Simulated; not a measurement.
# Foreign atoms in SiC: formation energies and levels

Foreign atoms in SiC (F4̄3m): P on a C site (P_C); Sb on a C site (Sb_C); Cl on a C site (Cl_C); Se on a C site (Se_C); F on a C site (F_C); B on a C site (B_C). All were run with r²SCAN. Each line is the lowest formation energy of one defect, its slope the charge, its dots the transition levels. Chemical potentials are those of the pure elements.

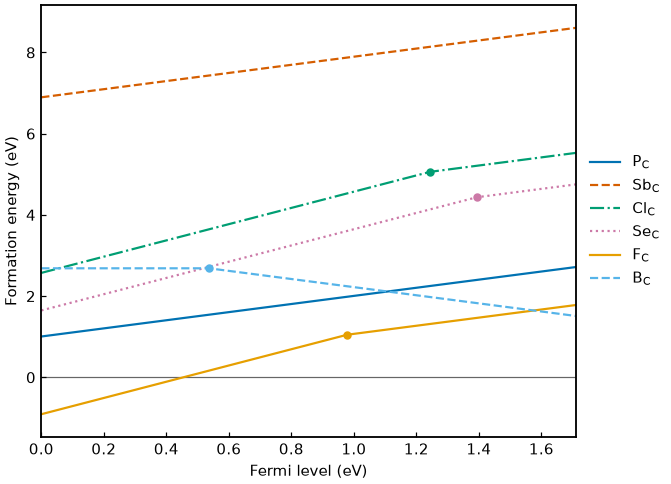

P_C, Sb_C, Cl_C, Se_C and F_C are donors for every position of the Fermi level in the gap. B_C is an acceptor with its level in the gap, 0.54 eV above the valence edge.

```
defect  charge states  transition levels above the valence edge (eV)
   P_C        +1 to 0                            none, +1 throughout
  Sb_C        +1 to 0                            none, +1 throughout
  Cl_C        +2 to 0                                  +2/+1 at 1.24
  Se_C        +2 to 0                                  +2/+1 at 1.39
   F_C        +2 to 0                                  +2/+1 at 0.98
   B_C       +1 to −1                                   0/−1 at 0.54
```

Charged states carry finite-size corrections of up to 1.58 eV. The gap is 1.71 eV in r²SCAN, as a rule still less than the measured one. Compounds of the foreign elements can set lower chemical potentials, which raises each defect's energy by an amount of its own and leaves its levels alone; so compare slopes and levels rather than heights.

Values given without a source come from calculations.

Wall times in the study that this comes from, which may hold more runs than are used here, on shared hosts:

| run | level | formula | atoms | charge | k-mesh | cutoff | hardware | runs | wall time |
| --- | --- | --- | --- | --- | --- | --- | --- | --- | --- |
| relaxation of atoms | r2SCAN | Si27PC26; SiC; Si27C26Cl | 2 to 54 | -1 to +1 | 2×2×2 to 6×6×6 | 500 eV | 4 threads of Intel Xeon 6975P-C (Granite Rapids) | 6 | 0.65 to 87 s each |
| relaxation of atoms | r2SCAN, spin-polarised | Si27PC26; Si27C26Cl | 54 | -1 to +2 | 2×2×2 | 500 eV | 4 threads of Intel Xeon 6975P-C (Granite Rapids) | 6 | 2.5 to 4.8 min each |
| SCF, from a saved state | r2SCAN | Si27PC26; Si27C26Cl | 54 | -1 to +1 | 2×2×2 | 500 eV | 4 threads of Intel Xeon 6975P-C (Granite Rapids) | 4 | 9 to 12 s each |
| SCF, from a saved state | r2SCAN, spin-polarised | Si27PC26; Si27C26Cl | 54 | 0 | 2×2×2 | 500 eV | 4 threads of Intel Xeon 6975P-C (Granite Rapids) | 8 | 34 to 85 s each |
| SCF and fields at the nuclei, from a saved state | r2SCAN, spin-polarised | Si27PC26; Si27C26Cl | 54 | -1 to +2 | 2×2×2 | 500 eV | 4 threads of Intel Xeon 6975P-C (Granite Rapids) | 6 | 20 to 25 s each |
| SCF and bands | r2SCAN | SiC | 2 | 0 | 6×6×6 | 500 eV | 4 threads of Intel Xeon 6975P-C (Granite Rapids) | 2 | 0.96 to 1.4 s each |
| place-levels (post-processing) | r2SCAN | Si27PC26; Si27C26Cl | 54 | 0 | – | – | 4 threads of Intel Xeon 6975P-C (Granite Rapids) | 2 | 0.32 to 0.49 s each |
| relaxation of atoms | r2SCAN | various | 2 to 54 | -1 to +2 | 2×2×2 to 6×6×6 | 500 eV | 4 threads of Arm Neoverse V1 | 9 | 1.1 s to 3.5 min each |
| relaxation of atoms | r2SCAN, spin-polarised | Si27SbC26; Si27C26Se; Si27BC26 | 54 | -1 to +1 | 2×2×2 | 500 eV | 4 threads of Arm Neoverse V1 | 7 | 5.2 to 14 min each |
| SCF, from a saved state | r2SCAN | Si27SbC26; Si27C26Se; Si27BC26 | 54 | -1 to +2 | 2×2×2 | 500 eV | 4 threads of Arm Neoverse V1 | 9 | 21 to 40 s each |
| SCF, from a saved state | r2SCAN, spin-polarised | Si27SbC26; Si27BC26 | 54 | 0 | 2×2×2 | 500 eV | 4 threads of Arm Neoverse V1 | 6 | 1.7 to 14 min each |
| SCF and fields at the nuclei, from a saved state | r2SCAN, spin-polarised | Si27SbC26; Si27C26Se; Si27BC26 | 54 | -1 to +1 | 2×2×2 | 500 eV | 4 threads of Arm Neoverse V1 | 7 | 49 to 60 s each |
| SCF and bands | r2SCAN | SiC | 2 | 0 | 6×6×6 | 500 eV | 4 threads of Arm Neoverse V1 | 3 | 1.7 to 1.9 s each |
| place-levels (post-processing) | r2SCAN | Si27SbC26; Si27C26Se; Si27BC26 | 54 | 0 | – | – | 4 threads of Arm Neoverse V1 | 3 | 0.44 to 0.48 s each |
| relaxation of atoms | r2SCAN | Si27C26F; SiC | 2 to 54 | -1 to +1 | 2×2×2 to 6×6×6 | 500 eV | 4 threads of Intel Xeon Platinum 8259CL at 2.50GHz (Skylake/Cascade Lake) | 3 | 1.7 s to 7.1 min each |
| relaxation of atoms | r2SCAN, spin-polarised | Si27C26F | 54 | -1 to +2 | 2×2×2 | 500 eV | 4 threads of Intel Xeon Platinum 8259CL at 2.50GHz (Skylake/Cascade Lake) | 3 | 17 to 18 min each |
| SCF, from a saved state | r2SCAN | Si27C26F | 54 | -1 to +1 | 2×2×2 | 500 eV | 4 threads of Intel Xeon Platinum 8259CL at 2.50GHz (Skylake/Cascade Lake) | 2 | 23 to 24 s each |
| SCF, from a saved state | r2SCAN, spin-polarised | Si27C26F | 54 | 0 | 2×2×2 | 500 eV | 4 threads of Intel Xeon Platinum 8259CL at 2.50GHz (Skylake/Cascade Lake) | 4 | 84 s to 2.4 min each |
| SCF and fields at the nuclei, from a saved state | r2SCAN, spin-polarised | Si27C26F | 54 | -1 to +2 | 2×2×2 | 500 eV | 4 threads of Intel Xeon Platinum 8259CL at 2.50GHz (Skylake/Cascade Lake) | 3 | 50 to 54 s each |
| SCF and bands | r2SCAN | SiC | 2 | 0 | 6×6×6 | 500 eV | 4 threads of Intel Xeon Platinum 8259CL at 2.50GHz (Skylake/Cascade Lake) | 1 | 2.8 s |
| place-levels (post-processing) | r2SCAN | Si27C26F | 54 | 0 | – | – | 4 threads of Intel Xeon Platinum 8259CL at 2.50GHz (Skylake/Cascade Lake) | 1 | 0.87 s |

Each time is that of one step. Some steps read the files of earlier runs, which need not all be listed here.
